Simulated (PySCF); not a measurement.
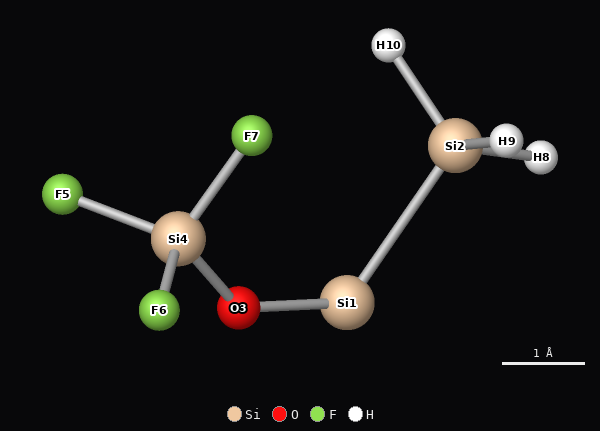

**Figure 1.** The structure (ball-and-stick view, seen at a tilt; atoms are numbered from 1 in the order of the input). Bond lengths as drawn: F–Si 1.59 to 1.60 Å, H–Si 1.49 Å, O–Si 1.61 to 1.69 Å and Si–Si 2.35 Å.

**EPR calculation, with input and output: Si3H3OF3**

Si3H3OF3, multiplicity 3, computed with UKS B3LYP, IGLO-III on F O Si, pcH-1 on H, non-relativistic, mean-field spin-orbit, GIAO (PySCF 2.14.0).

**Input file**
```
{"job": {"kind": "epr"}, "charge": 0, "multiplicity": 3}
Si    -0.716983     1.581615    -0.503333
Si    -2.049176    -0.336697    -0.277008
O      0.921069     1.339725    -0.145164
Si     1.960239     0.192766     0.295431
F      2.981143    -0.161653    -0.875337
F      2.810089     0.631653     1.568140
F      1.160285    -1.143014     0.670221
H     -3.409118     0.108202    -0.698398
H     -2.067393    -0.814388     1.138204
H     -1.548641    -1.423794    -1.171283
```

The first line tells a small driver script what to run in PySCF; the rest is the geometry in Å.

Run as:
```bash
OMP_NUM_THREADS=1 python <driver script> task.json out
```

**The program's output**
```
UKS, coarse grid
  cycle   1  E = -1245.27459254  |g| = 8.69e-01
  cycle   2  E = -1244.77721082  |g| = 1.49e+00
  cycle   3  E = -1245.49389261  |g| = 1.82e-01
  cycle   4  E = -1245.50480900  |g| = 7.54e-02
  cycle   5  E = -1245.50649466  |g| = 1.19e-02
  cycle   6  E = -1245.50656118  |g| = 2.52e-03
  cycle   7  E = -1245.50657160  |g| = 1.16e-03
  cycle   8  E = -1245.50657312  |g| = 6.56e-04
UKS, final grid
  cycle   1  E = -1245.50664584  |g| = 1.12e-03
  cycle   2  E = -1245.50664514  |g| = 1.94e-03
  cycle   3  E = -1245.50664623  |g| = 1.01e-04
  cycle   4  E = -1245.50664624  |g| = 4.59e-05
  cycle   5  E = -1245.50664624  |g| = 1.85e-05
E = -1245.50664624 Eh   <S^2> = 2.0032 (exact 2.0000)
g shifts (ppm)      1          2          3
  rmc          -148       -148       -148
  gc             27         41         31
  oz_so       -1882       -148        132
  total       -2004       -256         14
hyperfine (MHz)  atom isotope    a_iso     a_fc   dipolar eigenvalues
    0  29Si    -402.82    -404.40    -64.09    -15.74     79.83
    1  29Si     -81.68     -81.87    -30.78     14.86     15.92
    2   17O     -33.82     -33.78     -6.66     -1.77      8.43
    3  29Si     -16.75     -16.78     -2.10      0.55      1.55
    4   19F       3.62       3.63     -2.31     -2.12      4.43
    5   19F       2.89       2.91     -2.20     -1.82      4.01
    6   19F      -0.71      -0.72     -1.99      0.53      1.46
    7    1H      -5.44      -5.44     -2.70     -1.77      4.47
    8    1H      41.83      41.83     -3.07     -0.41      3.48
    9    1H      40.91      40.91     -3.07     -0.43      3.50
zero-field splitting (cm-1)  D = -0.7136  E = -0.0150  (spin-spin 0.1746, spin-orbit -0.8792)
```

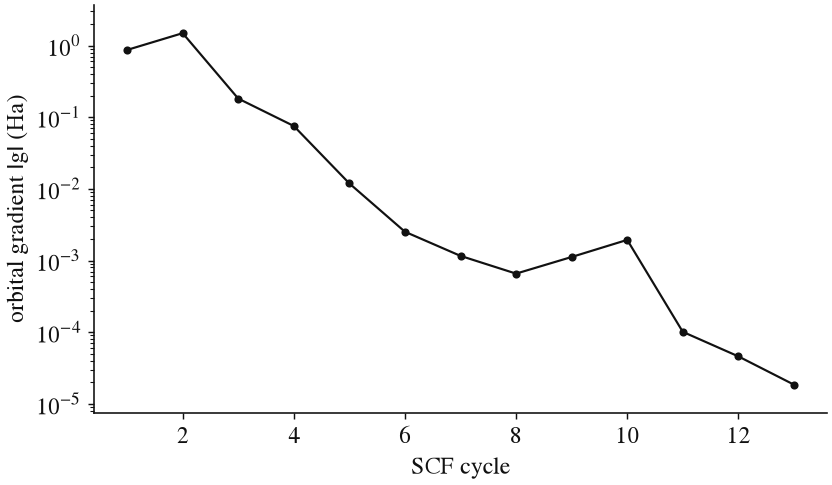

**Figure 2.** Convergence of the self-consistent field: orbital gradient |g| against the SCF cycle. All cycles printed in the log are drawn one after another.

**Summary**

| quantity | value |
| --- | --- |
| outcome | converged |
| total energy | −1245.506646 hartree |
| ⟨S²⟩ | 2.003 |
| isotropic g | 2.0016 |
| hardware | 1 CPU thread, shared host |
| wall time | 2.8 min |
| peak memory | 1 GiB |

Hardware used: one thread of Arm Neoverse V1. The machine was shared with other jobs.
